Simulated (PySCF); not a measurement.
# TMS (C₄H₁₂Si): NMR shifts at several levels of theory, part 2 of 2

PySCF 2.14.0. Atoms count from 0.

### Step 8. Shielding tensors: wB97X/cc-pVDZ

The job: settings as JSON, then the geometry in Å.

```
{"job": {"kind": "nmr", "xc": "wB97X", "basis": "cc-pVDZ", "pop": false}, "charge": 0, "multiplicity": 1}
C     -0.406572    -1.213421    -1.419378
Si    -0.001168    -0.000673    -0.001754
C      0.008130     1.785545    -0.675355
C     -1.319794    -0.154927     1.370252
C      1.716091    -0.415535     0.721562
H     -1.379676    -1.003559    -1.853159
H     -0.418731    -2.241638    -1.070248
H      0.327027    -1.147965    -2.217335
H      0.242457     2.501867     0.106393
H     -0.958122     2.057909    -1.089187
H      0.746490     1.907664    -1.462097
H     -2.312057     0.075313     0.994143
H     -1.350945    -1.160472     1.779082
H     -1.116988     0.525824     2.191677
H      1.746276    -1.426357     1.117085
H      2.493128    -0.336762    -0.032799
H      1.977455     0.259220     1.531210
```

Level: GIAO wB97X/cc-pVDZ NMR shielding, non-relativistic, gas phase.

What it wrote:

```text
coarse grid: 13408 points
cycle   1  E = -449.0873129536  dE =  2.277e-01  |g| = 3.186e-01  |ddm| = 6.672e+00
cycle   2  E = -449.1083794726  dE = -2.107e-02  |g| = 1.775e-01  |ddm| = 1.011e+00
cycle   3  E = -449.1164579473  dE = -8.078e-03  |g| = 2.217e-02  |ddm| = 3.531e-01
cycle   4  E = -449.1166483160  dE = -1.904e-04  |g| = 1.939e-03  |ddm| = 7.135e-02
cycle   5  E = -449.1166497341  dE = -1.418e-06  |g| = 6.635e-04  |ddm| = 1.086e-02
final grid: 121224 points
cycle   6  E = -449.1345331137  dE = -8.268e-05  |g| = 3.559e-03  |ddm| = 7.289e-02
cycle   7  E = -449.1345367144  dE = -3.601e-06  |g| = 2.065e-03  |ddm| = 1.243e-02
cycle   8  E = -449.1345377430  dE = -1.029e-06  |g| = 3.194e-04  |ddm| = 4.525e-03
cycle   9  E = -449.1345377937  dE = -5.063e-08  |g| = 3.806e-05  |ddm| = 1.313e-03
cycle  10  E = -449.1345377945  dE = -8.226e-10  |g| = 1.416e-05  |ddm| = 1.662e-04
converged SCF energy = -449.1345377945

GIAO shielding tensors (ppm)
atom      isotropic    diamagn.    paramagn.     s11        s22        s33       span
  0 C      201.687     245.120     -43.433    199.503    199.585    205.974      6.471
  1 Si     423.745     886.302    -462.557    423.529    423.723    423.983      0.454
  2 C      201.648     245.129     -43.481    199.441    199.536    205.966      6.525
  3 C      201.650     245.112     -43.461    199.459    199.513    205.979      6.519
  4 C      201.646     245.118     -43.472    199.427    199.536    205.975      6.548
  5 H       31.866      30.771       1.095     27.798     29.158     38.642     10.844
  6 H       31.863      30.768       1.095     27.792     29.150     38.647     10.855
  7 H       31.867      30.776       1.092     27.802     29.161     38.639     10.837
  8 H       31.870      30.789       1.081     27.804     29.164     38.642     10.837
  9 H       31.868      30.781       1.087     27.807     29.156     38.642     10.835
 10 H       31.870      30.785       1.086     27.806     29.161     38.644     10.838
 11 H       31.871      30.779       1.091     27.804     29.156     38.653     10.849
 12 H       31.866      30.776       1.090     27.801     29.152     38.646     10.845
 13 H       31.868      30.786       1.082     27.806     29.166     38.631     10.825
 14 H       31.869      30.783       1.085     27.808     29.154     38.644     10.836
 15 H       31.870      30.782       1.088     27.803     29.158     38.648     10.845
 16 H       31.872      30.792       1.080     27.808     29.167     38.639     10.831
```

Run time: 11 s. Hardware: 1 thread, shared host.

Key values: δ C0 0.0, Si1 0.0, H5 0.00 ppm (means over like atoms).

### Step 9. Shielding tensors: X3LYP/cc-pVDZ

The job, as its differences from that of step 8:

```diff
@@ -1,2 +1,2 @@
-{"job": {"kind": "nmr", "xc": "wB97X", "basis": "cc-pVDZ", "pop": false}, "charge": 0, "multiplicity": 1}
+{"job": {"kind": "nmr", "xc": "X3LYP", "basis": "cc-pVDZ", "pop": false}, "charge": 0, "multiplicity": 1}
 C     -0.406572    -1.213421    -1.419378
```

With the program's defaults for keys left out, this is: GIAO X3LYP/cc-pVDZ NMR shielding, non-relativistic, gas phase.

What it wrote:

```text
coarse grid: 13408 points
cycle   1  E = -448.9423026980  dE =  6.543e-02  |g| = 6.231e-01  |ddm| = 7.157e+00
cycle   2  E = -448.9121150246  dE =  3.019e-02  |g| = 6.990e-01  |ddm| = 2.494e+00
cycle   3  E = -449.0466340152  dE = -1.345e-01  |g| = 1.417e-02  |ddm| = 1.273e+00
cycle   4  E = -449.0466741435  dE = -4.013e-05  |g| = 9.736e-03  |ddm| = 6.656e-02
cycle   5  E = -449.0467043289  dE = -3.019e-05  |g| = 3.525e-04  |ddm| = 2.906e-02
cycle   6  E = -449.0467043688  dE = -3.986e-08  |g| = 6.351e-05  |ddm| = 9.141e-04
final grid: 121224 points
cycle   7  E = -449.0622428314  dE = -1.613e-05  |g| = 6.642e-03  |ddm| = 4.515e-02
cycle   8  E = -449.0622389413  dE =  3.890e-06  |g| = 7.686e-03  |ddm| = 2.709e-02
cycle   9  E = -449.0622547501  dE = -1.581e-05  |g| = 7.261e-05  |ddm| = 1.443e-02
cycle  10  E = -449.0622547512  dE = -1.162e-09  |g| = 4.223e-05  |ddm| = 3.630e-04
cycle  11  E = -449.0622547518  dE = -5.319e-10  |g| = 8.596e-06  |ddm| = 1.383e-04
converged SCF energy = -449.0622547518

GIAO shielding tensors (ppm)
atom      isotropic    diamagn.    paramagn.     s11        s22        s33       span
  0 C      195.713     243.904     -48.191    193.025    193.117    200.996      7.971
  1 Si     414.211     886.406    -472.195    413.983    414.192    414.457      0.474
  2 C      195.673     243.915     -48.242    192.966    193.061    200.993      8.028
  3 C      195.676     243.897     -48.222    192.988    193.035    201.003      8.016
  4 C      195.673     243.901     -48.229    192.949    193.067    201.001      8.052
  5 H       31.814      30.653       1.160     27.986     29.236     38.219     10.234
  6 H       31.811      30.651       1.160     27.980     29.229     38.224     10.243
  7 H       31.815      30.658       1.157     27.990     29.240     38.216     10.226
  8 H       31.818      30.671       1.147     27.992     29.242     38.219     10.226
  9 H       31.816      30.664       1.152     27.995     29.235     38.219     10.224
 10 H       31.818      30.667       1.151     27.994     29.240     38.220     10.226
 11 H       31.818      30.661       1.157     27.992     29.234     38.229     10.237
 12 H       31.814      30.659       1.155     27.989     29.231     38.223     10.234
 13 H       31.815      30.668       1.148     27.994     29.245     38.208     10.214
 14 H       31.816      30.665       1.151     27.996     29.233     38.221     10.225
 15 H       31.818      30.664       1.153     27.991     29.237     38.225     10.234
 16 H       31.819      30.673       1.146     27.996     29.246     38.216     10.220
```

Wall time 8.5 s (1 thread, shared host).

In short: δ C0 0.0, Si1 0.0, H5 0.00 ppm (means over like atoms).

### Step 10. Shielding tensors: PW91/cc-pVDZ

The job, as its differences from that of step 9:

```diff
@@ -1,2 +1,2 @@
-{"job": {"kind": "nmr", "xc": "X3LYP", "basis": "cc-pVDZ", "pop": false}, "charge": 0, "multiplicity": 1}
+{"job": {"kind": "nmr", "xc": "PW91", "basis": "cc-pVDZ", "pop": false}, "charge": 0, "multiplicity": 1}
 C     -0.406572    -1.213421    -1.419378
```

Level: GIAO PW91/cc-pVDZ NMR shielding, non-relativistic, gas phase.

What it wrote:

```text
coarse grid: 13408 points
cycle   1  E = -448.8690193785  dE =  2.824e-02  |g| = 8.151e-01  |ddm| = 7.467e+00
cycle   2  E = -448.6454833915  dE =  2.235e-01  |g| = 1.184e+00  |ddm| = 3.738e+00
cycle   3  E = -449.0514281800  dE = -4.059e-01  |g| = 3.068e-02  |ddm| = 2.168e+00
cycle   4  E = -449.0515875296  dE = -1.593e-04  |g| = 2.138e-02  |ddm| = 1.293e-01
cycle   5  E = -449.0517360228  dE = -1.485e-04  |g| = 5.493e-04  |ddm| = 6.186e-02
cycle   6  E = -449.0517360890  dE = -6.617e-08  |g| = 2.057e-04  |ddm| = 1.760e-03
final grid: 121224 points
cycle   7  E = -449.0670316969  dE = -8.504e-06  |g| = 1.306e-02  |ddm| = 7.127e-02
cycle   8  E = -449.0669753502  dE =  5.635e-05  |g| = 1.944e-02  |ddm| = 5.719e-02
cycle   9  E = -449.0670767330  dE = -1.014e-04  |g| = 1.834e-04  |ddm| = 3.467e-02
cycle  10  E = -449.0670767415  dE = -8.495e-09  |g| = 6.705e-05  |ddm| = 4.514e-04
cycle  11  E = -449.0670767426  dE = -1.162e-09  |g| = 2.123e-05  |ddm| = 1.472e-04
cycle  12  E = -449.0670767428  dE = -1.190e-10  |g| = 2.454e-06  |ddm| = 4.162e-05
converged SCF energy = -449.0670767428

GIAO shielding tensors (ppm)
atom      isotropic    diamagn.    paramagn.     s11        s22        s33       span
  0 C      194.651     244.317     -49.666    191.746    191.839    200.368      8.621
  1 Si     401.398     887.555    -486.157    401.155    401.383    401.657      0.501
  2 C      194.611     244.326     -49.715    191.687    191.783    200.364      8.676
  3 C      194.615     244.309     -49.694    191.711    191.760    200.375      8.665
  4 C      194.612     244.312     -49.701    191.671    191.791    200.373      8.702
  5 H       31.642      30.557       1.085     27.840     29.085     38.002     10.162
  6 H       31.640      30.555       1.085     27.835     29.078     38.006     10.172
  7 H       31.644      30.562       1.083     27.845     29.089     37.999     10.154
  8 H       31.647      30.574       1.073     27.847     29.091     38.002     10.155
  9 H       31.644      30.567       1.078     27.849     29.083     38.001     10.153
 10 H       31.647      30.570       1.077     27.848     29.088     38.003     10.155
 11 H       31.647      30.565       1.082     27.846     29.083     38.012     10.166
 12 H       31.643      30.562       1.080     27.843     29.080     38.006     10.163
 13 H       31.644      30.570       1.074     27.848     29.093     37.991     10.142
 14 H       31.645      30.569       1.076     27.850     29.081     38.003     10.153
 15 H       31.646      30.567       1.078     27.845     29.085     38.007     10.162
 16 H       31.648      30.576       1.072     27.851     29.094     37.999     10.148
```

Run time: 13 s. Hardware: 1 thread, shared host.

In short: δ C0 0.0, Si1 0.0, H5 0.00 ppm (means over like atoms).

### Step 11. Shielding tensors: HF/cc-pVTZ

The job, as its differences from that of step 10:

```diff
@@ -1,2 +1,2 @@
-{"job": {"kind": "nmr", "xc": "PW91", "basis": "cc-pVDZ", "pop": false}, "charge": 0, "multiplicity": 1}
+{"job": {"kind": "nmr", "xc": "HF", "basis": "cc-pVTZ", "pop": false}, "charge": 0, "multiplicity": 1}
 C     -0.406572    -1.213421    -1.419378
```

Method: GIAO HF/cc-pVTZ NMR shielding, non-relativistic, gas phase.

What it wrote:

```text
final grid: 121224 points
cycle   1  E = -447.4580970009  dE =  3.290e-01  |g| = 3.498e-01  |ddm| = 6.683e+00
cycle   2  E = -447.5029548461  dE = -4.486e-02  |g| = 8.814e-02  |ddm| = 7.460e-01
cycle   3  E = -447.5067394515  dE = -3.785e-03  |g| = 1.642e-02  |ddm| = 2.508e-01
cycle   4  E = -447.5068417656  dE = -1.023e-04  |g| = 4.454e-03  |ddm| = 3.396e-02
cycle   5  E = -447.5068508955  dE = -9.130e-06  |g| = 9.521e-04  |ddm| = 1.519e-02
cycle   6  E = -447.5068514318  dE = -5.363e-07  |g| = 2.290e-04  |ddm| = 3.504e-03
cycle   7  E = -447.5068514670  dE = -3.516e-08  |g| = 2.644e-05  |ddm| = 1.189e-03
cycle   8  E = -447.5068514674  dE = -4.800e-10  |g| = 6.670e-06  |ddm| = 1.044e-04
converged SCF energy = -447.5068514674

GIAO shielding tensors (ppm)
atom      isotropic    diamagn.    paramagn.     s11        s22        s33       span
  0 C      195.597     240.339     -44.742    193.693    193.772    199.327      5.634
  1 Si     404.732     879.825    -475.093    404.452    404.700    405.044      0.592
  2 C      195.561     240.349     -44.789    193.634    193.728    199.320      5.686
  3 C      195.563     240.337     -44.774    193.654    193.701    199.333      5.679
  4 C      195.560     240.343     -44.782    193.621    193.728    199.331      5.710
  5 H       32.194      30.510       1.684     28.068     29.480     39.035     10.967
  6 H       32.191      30.506       1.685     28.061     29.471     39.039     10.977
  7 H       32.195      30.513       1.682     28.071     29.483     39.031     10.960
  8 H       32.198      30.521       1.677     28.074     29.487     39.033     10.959
  9 H       32.197      30.517       1.680     28.077     29.478     39.035     10.959
 10 H       32.199      30.519       1.680     28.077     29.484     39.036     10.959
 11 H       32.199      30.516       1.683     28.075     29.479     39.045     10.971
 12 H       32.194      30.513       1.682     28.071     29.474     39.038     10.967
 13 H       32.196      30.520       1.675     28.076     29.489     39.022     10.946
 14 H       32.197      30.518       1.679     28.078     29.476     39.037     10.959
 15 H       32.199      30.518       1.681     28.074     29.482     39.041     10.966
 16 H       32.200      30.524       1.675     28.078     29.490     39.030     10.952
```

It took 17 s on 1 thread, shared host.

Key values: δ C0 0.0, Si1 0.0, H5 0.00 ppm (means over like atoms).

### Step 12. Nuclear shieldings: LDA/cc-pVTZ

The job, as its differences from that of step 11:

```diff
@@ -1,2 +1,2 @@
-{"job": {"kind": "nmr", "xc": "HF", "basis": "cc-pVTZ", "pop": false}, "charge": 0, "multiplicity": 1}
+{"job": {"kind": "nmr", "xc": "LDA", "basis": "cc-pVTZ", "pop": false}, "charge": 0, "multiplicity": 1}
 C     -0.406572    -1.213421    -1.419378
```

With the program's defaults for keys left out, this is: GIAO LDA/cc-pVTZ NMR shielding, non-relativistic, gas phase.

What it wrote:

```text
coarse grid: 13408 points
cycle   1  E = -446.3518541834  dE = -2.679e-02  |g| = 9.187e-01  |ddm| = 8.432e+00
cycle   2  E = -446.0406274518  dE =  3.112e-01  |g| = 1.388e+00  |ddm| = 4.085e+00
cycle   3  E = -446.5643659915  dE = -5.237e-01  |g| = 5.028e-02  |ddm| = 2.507e+00
cycle   4  E = -446.5647471808  dE = -3.812e-04  |g| = 3.428e-02  |ddm| = 1.497e-01
cycle   5  E = -446.5650776859  dE = -3.305e-04  |g| = 1.618e-03  |ddm| = 6.776e-02
cycle   6  E = -446.5650784005  dE = -7.146e-07  |g| = 4.004e-04  |ddm| = 4.627e-03
final grid: 121224 points
cycle   7  E = -446.5557517818  dE = -1.110e-04  |g| = 7.822e-03  |ddm| = 1.199e-01
cycle   8  E = -446.5557300665  dE =  2.172e-05  |g| = 1.212e-02  |ddm| = 3.429e-02
cycle   9  E = -446.5557660544  dE = -3.599e-05  |g| = 2.909e-04  |ddm| = 2.089e-02
cycle  10  E = -446.5557660718  dE = -1.739e-08  |g| = 1.263e-04  |ddm| = 5.467e-04
cycle  11  E = -446.5557660757  dE = -3.892e-09  |g| = 3.823e-05  |ddm| = 2.640e-04
cycle  12  E = -446.5557660760  dE = -3.480e-10  |g| = 7.818e-06  |ddm| = 6.818e-05
converged SCF energy = -446.5557660760

GIAO shielding tensors (ppm)
atom      isotropic    diamagn.    paramagn.     s11        s22        s33       span
  0 C      185.110     240.400     -55.290    180.832    180.926    193.573     12.741
  1 Si     316.435     895.080    -578.645    316.101    316.416    316.788      0.687
  2 C      185.059     240.409     -55.350    180.750    180.869    193.558     12.808
  3 C      185.068     240.399     -55.332    180.784    180.843    193.576     12.792
  4 C      185.061     240.402     -55.341    180.738    180.873    193.571     12.833
  5 H       31.272      29.896       1.376     27.314     28.763     37.739     10.425
  6 H       31.269      29.896       1.374     27.309     28.755     37.744     10.436
  7 H       31.274      29.899       1.375     27.319     28.768     37.736     10.417
  8 H       31.277      29.907       1.369     27.322     28.770     37.738     10.415
  9 H       31.274      29.903       1.371     27.323     28.761     37.738     10.415
 10 H       31.277      29.906       1.371     27.324     28.767     37.740     10.416
 11 H       31.277      29.901       1.377     27.321     28.761     37.750     10.430
 12 H       31.272      29.902       1.371     27.317     28.757     37.743     10.425
 13 H       31.274      29.907       1.367     27.324     28.773     37.726     10.401
 14 H       31.275      29.905       1.369     27.324     28.759     37.741     10.416
 15 H       31.276      29.905       1.371     27.320     28.764     37.744     10.424
 16 H       31.279      29.909       1.369     27.327     28.774     37.735     10.408
```

Wall time 34 s (1 thread, shared host).

This run: δ C0 0.0, Si1 0.0, H5 0.00 ppm (means over like atoms).

### Step 13. Nuclear shieldings: PBE/cc-pVTZ

The job, as its differences from that of step 12:

```diff
@@ -1,2 +1,2 @@
-{"job": {"kind": "nmr", "xc": "LDA", "basis": "cc-pVTZ", "pop": false}, "charge": 0, "multiplicity": 1}
+{"job": {"kind": "nmr", "xc": "PBE", "basis": "cc-pVTZ", "pop": false}, "charge": 0, "multiplicity": 1}
 C     -0.406572    -1.213421    -1.419378
```

Method: GIAO PBE/cc-pVTZ NMR shielding, non-relativistic, gas phase.

What it wrote:

```text
coarse grid: 13408 points
cycle   1  E = -448.6705707217  dE = -2.986e-02  |g| = 8.748e-01  |ddm| = 8.461e+00
cycle   2  E = -448.4121833739  dE =  2.584e-01  |g| = 1.288e+00  |ddm| = 3.924e+00
cycle   3  E = -448.8659089638  dE = -4.537e-01  |g| = 4.507e-02  |ddm| = 2.369e+00
cycle   4  E = -448.8662014922  dE = -2.925e-04  |g| = 3.350e-02  |ddm| = 1.474e-01
cycle   5  E = -448.8665299405  dE = -3.284e-04  |g| = 4.905e-04  |ddm| = 6.691e-02
cycle   6  E = -448.8665299854  dE = -4.495e-08  |g| = 2.032e-04  |ddm| = 2.031e-03
final grid: 121224 points
cycle   7  E = -448.8639909349  dE = -1.118e-04  |g| = 1.606e-02  |ddm| = 1.556e-01
cycle   8  E = -448.8639079095  dE =  8.303e-05  |g| = 2.406e-02  |ddm| = 6.871e-02
cycle   9  E = -448.8640522281  dE = -1.443e-04  |g| = 4.976e-04  |ddm| = 4.200e-02
cycle  10  E = -448.8640522778  dE = -4.968e-08  |g| = 2.061e-04  |ddm| = 1.071e-03
cycle  11  E = -448.8640522895  dE = -1.165e-08  |g| = 5.889e-05  |ddm| = 4.680e-04
cycle  12  E = -448.8640522902  dE = -7.086e-10  |g| = 1.662e-05  |ddm| = 1.086e-04
converged SCF energy = -448.8640522902

GIAO shielding tensors (ppm)
atom      isotropic    diamagn.    paramagn.     s11        s22        s33       span
  0 C      185.921     242.345     -56.424    182.389    182.479    192.893     10.504
  1 Si     338.770     894.282    -555.512    338.461    338.752    339.097      0.636
  2 C      185.877     242.355     -56.478    182.319    182.428    192.883     10.564
  3 C      185.882     242.345     -56.463    182.349    182.397    192.899     10.550
  4 C      185.877     242.345     -56.468    182.306    182.431    192.894     10.588
  5 H       31.680      30.455       1.224     27.849     29.247     37.943     10.095
  6 H       31.677      30.456       1.221     27.843     29.239     37.948     10.104
  7 H       31.682      30.458       1.224     27.853     29.251     37.940     10.087
  8 H       31.684      30.468       1.216     27.857     29.254     37.942     10.086
  9 H       31.682      30.463       1.219     27.858     29.245     37.943     10.085
 10 H       31.684      30.466       1.218     27.858     29.251     37.945     10.087
 11 H       31.685      30.460       1.225     27.855     29.245     37.954     10.099
 12 H       31.680      30.464       1.216     27.852     29.242     37.948     10.096
 13 H       31.682      30.467       1.215     27.858     29.256     37.931     10.073
 14 H       31.683      30.466       1.217     27.859     29.243     37.945     10.087
 15 H       31.684      30.466       1.218     27.855     29.248     37.949     10.094
 16 H       31.686      30.469       1.217     27.861     29.258     37.940     10.079
```

Run time: 44 s. Hardware: 1 thread, shared host.

In short: δ C0 0.0, Si1 0.0, H5 0.00 ppm (means over like atoms).

### Step 14. Run by run: NMR shifts

Isotropic shieldings (ppm), means over like atoms, with basis size and wall time:

```
            run     C0     H5    Si1  functions   time
wB97X-D/cc-pVDZ  199.3  31.88  419.8        134   11 s
LC-wPBE/cc-pVDZ  203.1  31.81  418.7        134   15 s
  HSE06/cc-pVDZ  198.6  31.75  415.5        134   17 s
 revPBE/cc-pVDZ  195.0  31.77  401.9        134   12 s
   OLYP/cc-pVDZ  195.1  31.76  403.3        134   12 s
HCTH407/cc-pVDZ  195.4  31.70  405.3        134   12 s
  wB97X/cc-pVDZ  201.7  31.87  423.7        134   11 s
  X3LYP/cc-pVDZ  195.7  31.82  414.2        134  8.5 s
   PW91/cc-pVDZ  194.6  31.64  401.4        134   13 s
     HF/cc-pVTZ  195.6  32.20  404.7        322   17 s
    LDA/cc-pVTZ  185.1  31.27  316.4        322   34 s
    PBE/cc-pVTZ  185.9  31.68  338.8        322   44 s
```

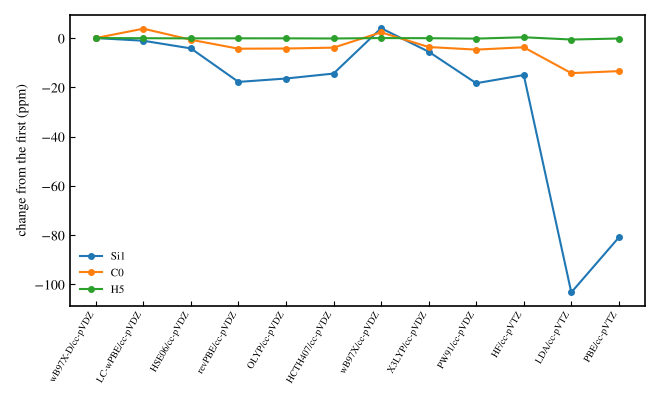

How the tabulated atoms move from run to run.

### Step 15. Summary of results

What follows sums up all 2 parts.

```
                                                                    quantity                             value
shieldings of C, H, Si (wB97X-D/cc-pVDZ, a mean where the table joins atoms)  C0 199.3, H5 31.9, Si1 419.8 ppm
                                               range of the shielding of Si1                316.4 to 423.7 ppm
```

Single values in the summary come from the first run of each kind that ended normally (wB97X-D/cc-pVDZ), which need not be the best level. In ppm, Si1 moves most: its shielding spreads over 107.3 ppm, from 316.4 (LDA/cc-pVTZ) to 423.7 (wB97X/cc-pVDZ).
